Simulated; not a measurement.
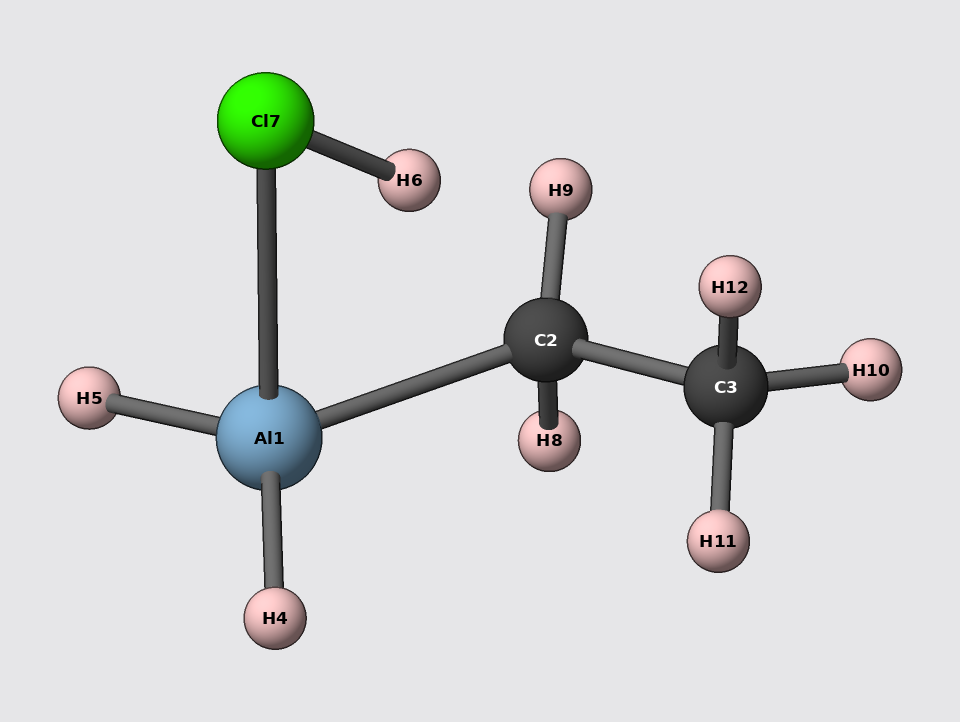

The questions are on Mulliken charges. The geometry was computed by a saddle-point search with PBE0-D4/def2-TZVP. Properties computed with RKS PBE0-D4/def2-TZVP.

List the Mulliken charges.

```tsv
atom	value (e)
Al1	0.32
C2	−0.54
C3	−0.36
H4	−0.11
H5	−0.12
H6	0.34
Cl7	−0.21
H8	0.15
H9	0.15
H10	0.13
H11	0.14
H12	0.12
```

Mulliken values depend strongly on the basis set and can even reverse the polarity of a bond.

A run of the PBE0-D4/def2-TZVP vibrational analysis behind this (12 atoms in its input) took 2.6 min of wall time on 4 threads of Arm Neoverse V1. The host was shared with other jobs. The program was a development build.
